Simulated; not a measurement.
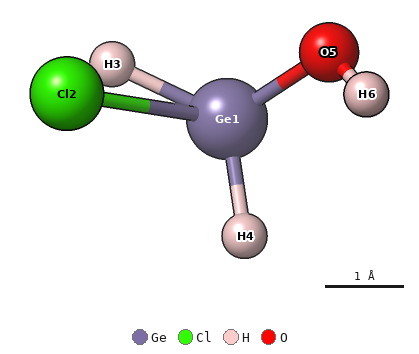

Figure 1. The input geometry (ball-and-stick view, seen at a tilt; atoms are numbered from 1 in the order of the input). Sticks mark near contacts.

## Molecular dynamics, with input and output: GeH$_{3}$ClO (part 1 of 4)

- system: GeH$_{3}$ClO
- method: RKS PBE0/def2-SVP

It belongs to a series of runs on one base structure; here: dynamics from the highest image of the converged band. Figures and captions count atoms from 1; the log counts them from 0 in places.

## Output
```
Engine: dft, aarch64-unknown-linux-gnu
Functional definition: PBE0
  parameter a = 0.25
  parameter kappa = 0.804
  parameter beta = 0.06672455060314922
  exchange = (1 - a)*pbe_x(kappa = kappa, mu = beta*pi^2/3) + a*exact_x
  correlation = pbe_c(beta = beta)
816 factors; integrals over basis functions are off by at most 2.7e-4 eV
mean field evaluation 1: about -71105.7438 eV, gradient 4.9e1 eV
mean field evaluation 2: about -71087.7759 eV, gradient 1.0e2 eV
mean field evaluation 4: about -71109.8005 eV, gradient 7.2e0 eV
mean field evaluation 8: about -71109.9657 eV, gradient 5.3e-2 eV
mean field -71109.96574952 eV, -2613.2430412291 hartree, gradient 4.2e-5 eV, S^2 0.000000; 0 other end points of the search recorded, 0 dependent functions left out
the calculation of the forces begins
reference -71109.96577114 eV, -2613.2430420236 hartree; 30, 30 occupied and 49, 49 virtual orbitals, 816 factors
md step     0: t =     0.00 fs  T =   300.0 K  F+E_penalty+E_count = -71109.96574952 eV  E_kin = 0.155112 eV  conserved = -71109.81063753 eV  (26 SCF iters)
these checks for a lower state are left out or cut short: starts, cluster_reference, orbital_swaps, neighbouring_geometries, increment
816 factors; integrals over basis functions are off by at most 2.7e-4 eV
mean field evaluation 16: about -71109.9530 eV, gradient 7.5e-1 eV
mean field -71109.96294733 eV, -2613.2429382502 hartree, gradient 8.0e-5 eV, S^2 0.000000; 0 other end points of the search recorded, 0 dependent functions left out
the calculation of the forces begins
reference -71109.96296890 eV, -2613.2429390431 hartree; 30, 30 occupied and 49, 49 virtual orbitals, 816 factors
md step     1: t =     0.50 fs  T =   294.6 K  F+E_penalty+E_count = -71109.96294733 eV  E_kin = 0.152317 eV  conserved = -71109.81063019 eV  (28 SCF iters)
[... from here on the SCF iterations and repeated set-up lines of each step are left out, up to the last step ...]
md step     2: t =     1.00 fs  T =   280.8 K  F+E_penalty+E_count = -71109.95578571 eV  E_kin = 0.145204 eV  conserved = -71109.81058200 eV  (28 SCF iters)
md step     3: t =     1.50 fs  T =   260.3 K  F+E_penalty+E_count = -71109.94509531 eV  E_kin = 0.134598 eV  conserved = -71109.81049775 eV  (28 SCF iters)
md step     4: t =     2.00 fs  T =   235.7 K  F+E_penalty+E_count = -71109.93226391 eV  E_kin = 0.121873 eV  conserved = -71109.81039051 eV  (29 SCF iters)
md step     5: t =     2.50 fs  T =   210.3 K  F+E_penalty+E_count = -71109.91902735 eV  E_kin = 0.108748 eV  conserved = -71109.81027886 eV  (29 SCF iters)
md step     6: t =     3.00 fs  T =   187.6 K  F+E_penalty+E_count = -71109.90717334 eV  E_kin = 0.096989 eV  conserved = -71109.81018436 eV  (25 SCF iters)
md step     7: t =     3.50 fs  T =   170.4 K  F+E_penalty+E_count = -71109.89820562 eV  E_kin = 0.088079 eV  conserved = -71109.81012668 eV  (25 SCF iters)
md step     8: t =     4.00 fs  T =   160.4 K  F+E_penalty+E_count = -71109.89304241 eV  E_kin = 0.082924 eV  conserved = -71109.81011792 eV  (25 SCF iters)
md step     9: t =     4.50 fs  T =   158.0 K  F+E_penalty+E_count = -71109.89183110 eV  E_kin = 0.081672 eV  conserved = -71109.81015871 eV  (25 SCF iters)
md step    10: t =     5.00 fs  T =   161.9 K  F+E_penalty+E_count = -71109.89393732 eV  E_kin = 0.083700 eV  conserved = -71109.81023781 eV  (25 SCF iters)
md step    11: t =     5.50 fs  T =   169.8 K  F+E_penalty+E_count = -71109.89811499 eV  E_kin = 0.087779 eV  conserved = -71109.81033565 eV  (24 SCF iters)
md step    12: t =     6.00 fs  T =   178.7 K  F+E_penalty+E_count = -71109.90280423 eV  E_kin = 0.092374 eV  conserved = -71109.81043033 eV  (25 SCF iters)
md step    13: t =     6.50 fs  T =   185.6 K  F+E_penalty+E_count = -71109.90647014 eV  E_kin = 0.095967 eV  conserved = -71109.81050337 eV  (28 SCF iters)
md step    14: t =     7.00 fs  T =   188.3 K  F+E_penalty+E_count = -71109.90789712 eV  E_kin = 0.097354 eV  conserved = -71109.81054263 eV  (28 SCF iters)
md step    15: t =     7.50 fs  T =   185.4 K  F+E_penalty+E_count = -71109.90638678 eV  E_kin = 0.095843 eV  conserved = -71109.81054404 eV  (28 SCF iters)
md step    16: t =     8.00 fs  T =   176.6 K  F+E_penalty+E_count = -71109.90183765 eV  E_kin = 0.091328 eV  conserved = -71109.81050972 eV  (27 SCF iters)
md step    17: t =     8.50 fs  T =   163.0 K  F+E_penalty+E_count = -71109.89471765 eV  E_kin = 0.084270 eV  conserved = -71109.81044789 eV  (25 SCF iters)
md step    18: t =     9.00 fs  T =   146.2 K  F+E_penalty+E_count = -71109.88594260 eV  E_kin = 0.075572 eV  conserved = -71109.81037047 eV  (25 SCF iters)
md step    19: t =     9.50 fs  T =   128.4 K  F+E_penalty+E_count = -71109.87669120 eV  E_kin = 0.066399 eV  conserved = -71109.81029203 eV  (28 SCF iters)
md step    20: t =    10.00 fs  T =   112.1 K  F+E_penalty+E_count = -71109.86818704 eV  E_kin = 0.057964 eV  conserved = -71109.81022309 eV  (25 SCF iters)
md step    21: t =    10.50 fs  T =    99.3 K  F+E_penalty+E_count = -71109.86150803 eV  E_kin = 0.051335 eV  conserved = -71109.81017266 eV  (25 SCF iters)
md step    22: t =    11.00 fs  T =    91.5 K  F+E_penalty+E_count = -71109.85745016 eV  E_kin = 0.047307 eV  conserved = -71109.81014343 eV  (25 SCF iters)
md step    23: t =    11.50 fs  T =    89.6 K  F+E_penalty+E_count = -71109.85648117 eV  E_kin = 0.046348 eV  conserved = -71109.81013337 eV  (25 SCF iters)
md step    24: t =    12.00 fs  T =    94.1 K  F+E_penalty+E_count = -71109.85876710 eV  E_kin = 0.048629 eV  conserved = -71109.81013839 eV  (25 SCF iters)
md step    25: t =    12.50 fs  T =   104.6 K  F+E_penalty+E_count = -71109.86423309 eV  E_kin = 0.054078 eV  conserved = -71109.81015517 eV  (25 SCF iters)
md step    26: t =    13.00 fs  T =   120.7 K  F+E_penalty+E_count = -71109.87261457 eV  E_kin = 0.062432 eV  conserved = -71109.81018287 eV  (25 SCF iters)
md step    27: t =    13.50 fs  T =   141.7 K  F+E_penalty+E_count = -71109.88347274 eV  E_kin = 0.073250 eV  conserved = -71109.81022230 eV  (25 SCF iters)
md step    28: t =    14.00 fs  T =   166.1 K  F+E_penalty+E_count = -71109.89618156 eV  E_kin = 0.085906 eV  conserved = -71109.81027552 eV  (25 SCF iters)
md step    29: t =    14.50 fs  T =   192.6 K  F+E_penalty+E_count = -71109.90990867 eV  E_kin = 0.099568 eV  conserved = -71109.81034039 eV  (28 SCF iters)
md step    30: t =    15.00 fs  T =   219.0 K  F+E_penalty+E_count = -71109.92364156 eV  E_kin = 0.113229 eV  conserved = -71109.81041295 eV  (28 SCF iters)
md step    31: t =    15.50 fs  T =   243.3 K  F+E_penalty+E_count = -71109.93627364 eV  E_kin = 0.125792 eV  conserved = -71109.81048212 eV  (28 SCF iters)
md step    32: t =    16.00 fs  T =   263.5 K  F+E_penalty+E_count = -71109.94677695 eV  E_kin = 0.136244 eV  conserved = -71109.81053285 eV  (27 SCF iters)
md step    33: t =    16.50 fs  T =   278.3 K  F+E_penalty+E_count = -71109.95443510 eV  E_kin = 0.143886 eV  conserved = -71109.81054877 eV  (28 SCF iters)
md step    34: t =    17.00 fs  T =   287.4 K  F+E_penalty+E_count = -71109.95909114 eV  E_kin = 0.148573 eV  conserved = -71109.81051775 eV  (27 SCF iters)
md step    35: t =    17.50 fs  T =   291.8 K  F+E_penalty+E_count = -71109.96133343 eV  E_kin = 0.150898 eV  conserved = -71109.81043550 eV  (28 SCF iters)
md step    36: t =    18.00 fs  T =   294.4 K  F+E_penalty+E_count = -71109.96254639 eV  E_kin = 0.152236 eV  conserved = -71109.81031040 eV  (31 SCF iters)
md step    37: t =    18.50 fs  T =   299.0 K  F+E_penalty+E_count = -71109.96476668 eV  E_kin = 0.154605 eV  conserved = -71109.81016207 eV  (31 SCF iters)
md step    38: t =    19.00 fs  T =   310.1 K  F+E_penalty+E_count = -71109.97035660 eV  E_kin = 0.160334 eV  conserved = -71109.81002226 eV  (30 SCF iters)
md step    39: t =    19.50 fs  T =   331.9 K  F+E_penalty+E_count = -71109.98154617 eV  E_kin = 0.171628 eV  conserved = -71109.80991816 eV  (31 SCF iters)
md step    40: t =    20.00 fs  T =   367.7 K  F+E_penalty+E_count = -71110.00000061 eV  E_kin = 0.190132 eV  conserved = -71109.80986861 eV  (27 SCF iters)
md step    41: t =    20.50 fs  T =   419.0 K  F+E_penalty+E_count = -71110.02653319 eV  E_kin = 0.216656 eV  conserved = -71109.80987674 eV  (31 SCF iters)
md step    42: t =    21.00 fs  T =   485.7 K  F+E_penalty+E_count = -71110.06106276 eV  E_kin = 0.251134 eV  conserved = -71109.80992875 eV  (31 SCF iters)
md step    43: t =    21.50 fs  T =   566.3 K  F+E_penalty+E_count = -71110.10282146 eV  E_kin = 0.292821 eV  conserved = -71109.81000062 eV  (30 SCF iters)
md step    44: t =    22.00 fs  T =   658.9 K  F+E_penalty+E_count = -71110.15072426 eV  E_kin = 0.340658 eV  conserved = -71109.81006663 eV  (30 SCF iters)
md step    45: t =    22.50 fs  T =   761.4 K  F+E_penalty+E_count = -71110.20376907 eV  E_kin = 0.393662 eV  conserved = -71109.81010721 eV  (30 SCF iters)
md step    46: t =    23.00 fs  T =   872.7 K  F+E_penalty+E_count = -71110.26134486 eV  E_kin = 0.451231 eV  conserved = -71109.81011391 eV  (30 SCF iters)
md step    47: t =    23.50 fs  T =   992.7 K  F+E_penalty+E_count = -71110.32337637 eV  E_kin = 0.513286 eV  conserved = -71109.81008996 eV  (30 SCF iters)
md step    48: t =    24.00 fs  T =  1122.3 K  F+E_penalty+E_count = -71110.39029701 eV  E_kin = 0.580250 eV  conserved = -71109.81004735 eV  (30 SCF iters)
md step    49: t =    24.50 fs  T =  1262.7 K  F+E_penalty+E_count = -71110.46288775 eV  E_kin = 0.652884 eV  conserved = -71109.81000390 eV  (29 SCF iters)
md step    50: t =    25.00 fs  T =  1415.9 K  F+E_penalty+E_count = -71110.54203327 eV  E_kin = 0.732056 eV  conserved = -71109.80997726 eV  (29 SCF iters)
md step    51: t =    25.50 fs  T =  1583.0 K  F+E_penalty+E_count = -71110.62845353 eV  E_kin = 0.818467 eV  conserved = -71109.80998679 eV  (30 SCF iters)
md step    52: t =    26.00 fs  T =  1764.6 K  F+E_penalty+E_count = -71110.72242689 eV  E_kin = 0.912377 eV  conserved = -71109.81004960 eV  (29 SCF iters)
md step    53: t =    26.50 fs  T =  1959.9 K  F+E_penalty+E_count = -71110.82353875 eV  E_kin = 1.013361 eV  conserved = -71109.81017762 eV  (30 SCF iters)
md step    54: t =    27.00 fs  T =  2166.4 K  F+E_penalty+E_count = -71110.93050508 eV  E_kin = 1.120132 eV  conserved = -71109.81037322 eV  (28 SCF iters)
md step    55: t =    27.50 fs  T =  2379.9 K  F+E_penalty+E_count = -71111.04112682 eV  E_kin = 1.230502 eV  conserved = -71109.81062526 eV  (29 SCF iters)
md step    56: t =    28.00 fs  T =  2594.6 K  F+E_penalty+E_count = -71111.15240451 eV  E_kin = 1.341488 eV  conserved = -71109.81091608 eV  (29 SCF iters)
md step    57: t =    28.50 fs  T =  2803.6 K  F+E_penalty+E_count = -71111.26079267 eV  E_kin = 1.449577 eV  conserved = -71109.81121594 eV  (28 SCF iters)
md step    58: t =    29.00 fs  T =  3000.0 K  F+E_penalty+E_count = -71111.36259283 eV  E_kin = 1.551095 eV  conserved = -71109.81149832 eV  (28 SCF iters)
md step    59: t =    29.50 fs  T =  3176.9 K  F+E_penalty+E_count = -71111.45434791 eV  E_kin = 1.642609 eV  conserved = -71109.81173925 eV  (25 SCF iters)
md step    60: t =    30.00 fs  T =  3329.0 K  F+E_penalty+E_count = -71111.53317076 eV  E_kin = 1.721246 eV  conserved = -71109.81192433 eV  (28 SCF iters)
md step    61: t =    30.50 fs  T =  3452.2 K  F+E_penalty+E_count = -71111.59695070 eV  E_kin = 1.784905 eV  conserved = -71109.81204545 eV  (28 SCF iters)
md step    62: t =    31.00 fs  T =  3543.9 K  F+E_penalty+E_count = -71111.64443825 eV  E_kin = 1.832334 eV  conserved = -71109.81210436 eV  (28 SCF iters)
md step    63: t =    31.50 fs  T =  3603.4 K  F+E_penalty+E_count = -71111.67522302 eV  E_kin = 1.863118 eV  conserved = -71109.81210512 eV  (28 SCF iters)
md step    64: t =    32.00 fs  T =  3631.5 K  F+E_penalty+E_count = -71111.68967639 eV  E_kin = 1.877624 eV  conserved = -71109.81205285 eV  (26 SCF iters)
md step    65: t =    32.50 fs  T =  3630.1 K  F+E_penalty+E_count = -71111.68887695 eV  E_kin = 1.876923 eV  conserved = -71109.81195435 eV  (26 SCF iters)
md step    66: t =    33.00 fs  T =  3602.6 K  F+E_penalty+E_count = -71111.67451810 eV  E_kin = 1.862699 eV  conserved = -71109.81181907 eV  (25 SCF iters)
md step    67: t =    33.50 fs  T =  3553.2 K  F+E_penalty+E_count = -71111.64878137 eV  E_kin = 1.837121 eV  conserved = -71109.81166064 eV  (26 SCF iters)
md step    68: t =    34.00 fs  T =  3486.5 K  F+E_penalty+E_count = -71111.61414710 eV  E_kin = 1.802651 eV  conserved = -71109.81149654 eV  (28 SCF iters)
md step    69: t =    34.50 fs  T =  3407.4 K  F+E_penalty+E_count = -71111.57313456 eV  E_kin = 1.761787 eV  conserved = -71109.81134707 eV  (28 SCF iters)
md step    70: t =    35.00 fs  T =  3320.4 K  F+E_penalty+E_count = -71111.52800207 eV  E_kin = 1.716771 eV  conserved = -71109.81123098 eV  (29 SCF iters)
md step    71: t =    35.50 fs  T =  3228.6 K  F+E_penalty+E_count = -71111.48047718 eV  E_kin = 1.669318 eV  conserved = -71109.81115869 eV  (29 SCF iters)
md step    72: t =    36.00 fs  T =  3134.1 K  F+E_penalty+E_count = -71111.43160022 eV  E_kin = 1.620470 eV  conserved = -71109.81113002 eV  (29 SCF iters)
md step    73: t =    36.50 fs  T =  3037.7 K  F+E_penalty+E_count = -71111.38173330 eV  E_kin = 1.570602 eV  conserved = -71109.81113124 eV  (28 SCF iters)
md step    74: t =    37.00 fs  T =  2939.0 K  F+E_penalty+E_count = -71111.33074966 eV  E_kin = 1.519605 eV  conserved = -71109.81114478 eV  (28 SCF iters)
md step    75: t =    37.50 fs  T =  2837.6 K  F+E_penalty+E_count = -71111.27831455 eV  E_kin = 1.467163 eV  conserved = -71109.81115146 eV  (28 SCF iters)
md step    76: t =    38.00 fs  T =  2732.9 K  F+E_penalty+E_count = -71111.22417212 eV  E_kin = 1.413033 eV  conserved = -71109.81113882 eV  (29 SCF iters)
md step    77: t =    38.50 fs  T =  2625.0 K  F+E_penalty+E_count = -71111.16833825 eV  E_kin = 1.357235 eV  conserved = -71109.81110330 eV  (28 SCF iters)
md step    78: t =    39.00 fs  T =  2514.5 K  F+E_penalty+E_count = -71111.11116087 eV  E_kin = 1.300111 eV  conserved = -71109.81104943 eV  (26 SCF iters)
md step    79: t =    39.50 fs  T =  2402.7 K  F+E_penalty+E_count = -71111.05326216 eV  E_kin = 1.242276 eV  conserved = -71109.81098646 eV  (29 SCF iters)
md step    80: t =    40.00 fs  T =  2290.9 K  F+E_penalty+E_count = -71110.99541100 eV  E_kin = 1.184488 eV  conserved = -71109.81092288 eV  (28 SCF iters)
md step    81: t =    40.50 fs  T =  2180.7 K  F+E_penalty+E_count = -71110.93839725 eV  E_kin = 1.127533 eV  conserved = -71109.81086412 eV  (28 SCF iters)
md step    82: t =    41.00 fs  T =  2073.6 K  F+E_penalty+E_count = -71110.88295886 eV  E_kin = 1.072149 eV  conserved = -71109.81080948 eV  (29 SCF iters)
md step    83: t =    41.50 fs  T =  1970.9 K  F+E_penalty+E_count = -71110.82979540 eV  E_kin = 1.019042 eV  conserved = -71109.81075340 eV  (29 SCF iters)
md step    84: t =    42.00 fs  T =  1874.1 K  F+E_penalty+E_count = -71110.77966497 eV  E_kin = 0.968978 eV  conserved = -71109.81068659 eV  (29 SCF iters)
md step    85: t =    42.50 fs  T =  1785.0 K  F+E_penalty+E_count = -71110.73353960 eV  E_kin = 0.922941 eV  conserved = -71109.81059889 eV  (29 SCF iters)
md step    86: t =    43.00 fs  T =  1706.4 K  F+E_penalty+E_count = -71110.69276706 eV  E_kin = 0.882285 eV  conserved = -71109.81048209 eV  (29 SCF iters)
md step    87: t =    43.50 fs  T =  1641.7 K  F+E_penalty+E_count = -71110.65918372 eV  E_kin = 0.848847 eV  conserved = -71109.81033643 eV  (29 SCF iters)
md step    88: t =    44.00 fs  T =  1595.5 K  F+E_penalty+E_count = -71110.63511199 eV  E_kin = 0.824942 eV  conserved = -71109.81017039 eV  (29 SCF iters)
md step    89: t =    44.50 fs  T =  1572.8 K  F+E_penalty+E_count = -71110.62320791 eV  E_kin = 0.813204 eV  conserved = -71109.81000413 eV  (29 SCF iters)
md step    90: t =    45.00 fs  T =  1578.7 K  F+E_penalty+E_count = -71110.62613024 eV  E_kin = 0.816263 eV  conserved = -71109.80986701 eV  (30 SCF iters)
md step    91: t =    45.50 fs  T =  1617.4 K  F+E_penalty+E_count = -71110.64605884 eV  E_kin = 0.836263 eV  conserved = -71109.80979623 eV  (30 SCF iters)
md step    92: t =    46.00 fs  T =  1691.0 K  F+E_penalty+E_count = -71110.68412537 eV  E_kin = 0.874302 eV  conserved = -71109.80982384 eV  (31 SCF iters)
md step    93: t =    46.50 fs  T =  1798.6 K  F+E_penalty+E_count = -71110.73990394 eV  E_kin = 0.929935 eV  conserved = -71109.80996871 eV  (30 SCF iters)
md step    94: t =    47.00 fs  T =  1935.8 K  F+E_penalty+E_count = -71110.81111707 eV  E_kin = 1.000890 eV  conserved = -71109.81022686 eV  (30 SCF iters)
md step    95: t =    47.50 fs  T =  2094.9 K  F+E_penalty+E_count = -71110.89369472 eV  E_kin = 1.083124 eV  conserved = -71109.81057081 eV  (29 SCF iters)
md step    96: t =    48.00 fs  T =  2265.3 K  F+E_penalty+E_count = -71110.98220995 eV  E_kin = 1.171256 eV  conserved = -71109.81095384 eV  (26 SCF iters)
md step    97: t =    48.50 fs  T =  2435.5 K  F+E_penalty+E_count = -71111.07059906 eV  E_kin = 1.259275 eV  conserved = -71109.81132381 eV  (29 SCF iters)
md step    98: t =    49.00 fs  T =  2594.3 K  F+E_penalty+E_count = -71111.15297204 eV  E_kin = 1.341336 eV  conserved = -71109.81163650 eV  (29 SCF iters)
md step    99: t =    49.50 fs  T =  2731.8 K  F+E_penalty+E_count = -71111.22431534 eV  E_kin = 1.412452 eV  conserved = -71109.81186306 eV  (29 SCF iters)
md step   100: t =    50.00 fs  T =  2841.1 K  F+E_penalty+E_count = -71111.28095954 eV  E_kin = 1.468967 eV  conserved = -71109.81199227 eV  (28 SCF iters)
md step   101: t =    50.50 fs  T =  2918.1 K  F+E_penalty+E_count = -71111.32078067 eV  E_kin = 1.508754 eV  conserved = -71109.81202675 eV  (29 SCF iters)
md step   102: t =    51.00 fs  T =  2961.5 K  F+E_penalty+E_count = -71111.34317970 eV  E_kin = 1.531202 eV  conserved = -71109.81197793 eV  (28 SCF iters)
md step   103: t =    51.50 fs  T =  2972.8 K  F+E_penalty+E_count = -71111.34890565 eV  E_kin = 1.537039 eV  conserved = -71109.81186615 eV  (28 SCF iters)
md step   104: t =    52.00 fs  T =  2955.4 K  F+E_penalty+E_count = -71111.33976428 eV  E_kin = 1.528055 eV  conserved = -71109.81170978 eV  (28 SCF iters)
md step   105: t =    52.50 fs  T =  2914.2 K  F+E_penalty+E_count = -71111.31829695 eV  E_kin = 1.506767 eV  conserved = -71109.81153035 eV  (29 SCF iters)
md step   106: t =    53.00 fs  T =  2854.9 K  F+E_penalty+E_count = -71111.28745000 eV  E_kin = 1.476106 eV  conserved = -71109.81134444 eV  (28 SCF iters)
md step   107: t =    53.50 fs  T =  2783.4 K  F+E_penalty+E_count = -71111.25029638 eV  E_kin = 1.439131 eV  conserved = -71109.81116516 eV  (29 SCF iters)
md step   108: t =    54.00 fs  T =  2705.4 K  F+E_penalty+E_count = -71111.20982296 eV  E_kin = 1.398823 eV  conserved = -71109.81099999 eV  (28 SCF iters)
md step   109: t =    54.50 fs  T =  2626.4 K  F+E_penalty+E_count = -71111.16880138 eV  E_kin = 1.357948 eV  conserved = -71109.81085328 eV  (28 SCF iters)
md step   110: t =    55.00 fs  T =  2551.0 K  F+E_penalty+E_count = -71111.12971413 eV  E_kin = 1.318989 eV  conserved = -71109.81072482 eV  (27 SCF iters)
md step   111: t =    55.50 fs  T =  2483.5 K  F+E_penalty+E_count = -71111.09471276 eV  E_kin = 1.284093 eV  conserved = -71109.81061990 eV  (27 SCF iters)
md step   112: t =    56.00 fs  T =  2427.3 K  F+E_penalty+E_count = -71111.06554679 eV  E_kin = 1.255004 eV  conserved = -71109.81054242 eV  (28 SCF iters)
md step   113: t =    56.50 fs  T =  2384.7 K  F+E_penalty+E_count = -71111.04348182 eV  E_kin = 1.232983 eV  conserved = -71109.81049925 eV  (28 SCF iters)
```

The PBE0/def2-SVP dynamics run behind this (6 atoms in its input) needed 10 min (wall time) on one thread of Arm Neoverse V1, with a peak memory of 0.15 GiB. The command was `dft run input.yaml --threads 1 --pin off --max-ram 2048MiB --backend cpu --events-out ev --progress --plain --runs-dir out`. The host was shared with other jobs. The program was a development build.
